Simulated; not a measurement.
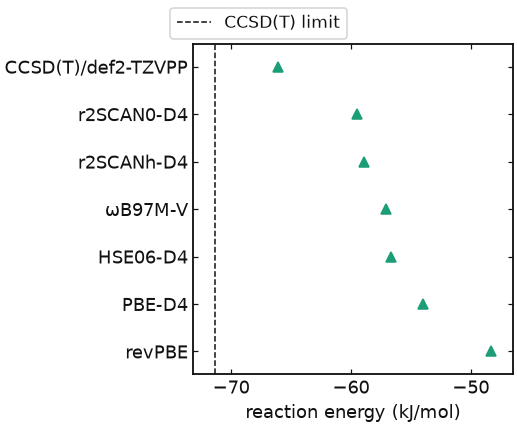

Electronic reaction energy of GaBr₂F ([F][Ga]([Br])[Br]) + C₂H₉NOSi (CN(C)[SiH2]O) → C₂H₆Br₂GaN (C[N](C)[Ga]([Br])[Br]) + SiH₃OF (O[SiH2]F) (SMILES in brackets) at several levels (functionals in def2-TZVPP unless a basis is named), isolated molecules at PBE0-D4 triple-zeta geometries, minima by their frequencies, no zero-point or thermal terms. The line is frozen-core CCSD(T) at the basis limit (MP2 extrapolated from triple and quadruple zeta, plus CCSD(T) less MP2 in a smaller set). No dispersion term is added to revPBE. The distance of CCSD(T)/def2-TZVPP to the limit includes basis error. The limit lies 5.2 kJ/mol from CCSD(T)/def2-TZVPP, so the line itself is uncertain by a part of that.

Question: Which level comes closest to the line (CCSD(T) limit), and which misses most?

Answer: Closest CCSD(T)/def2-TZVPP (−66.1 kJ/mol), against −71.3 kJ/mol; farthest revPBE (−48.3 kJ/mol).

Question: Give the values.

Answer:
```csv
level,kJ/mol,less CCSD(T) limit
CCSD(T)/def2-TZVPP,−66.1,5.2
r2SCAN0-D4,−59.5,11.8
r2SCANh-D4,−58.9,12.4
ωB97M-V,−57.1,14.3
HSE06-D4,−56.6,14.7
PBE-D4,−54.0,17.3
revPBE,−48.3,23.0
CCSD(T) limit,−71.3,0.0
```

Note: no scalar relativity up to krypton; outer-core shells are correlated without core-valence functions, which makes the correlated values less sure; one conformer of each flexible molecule.
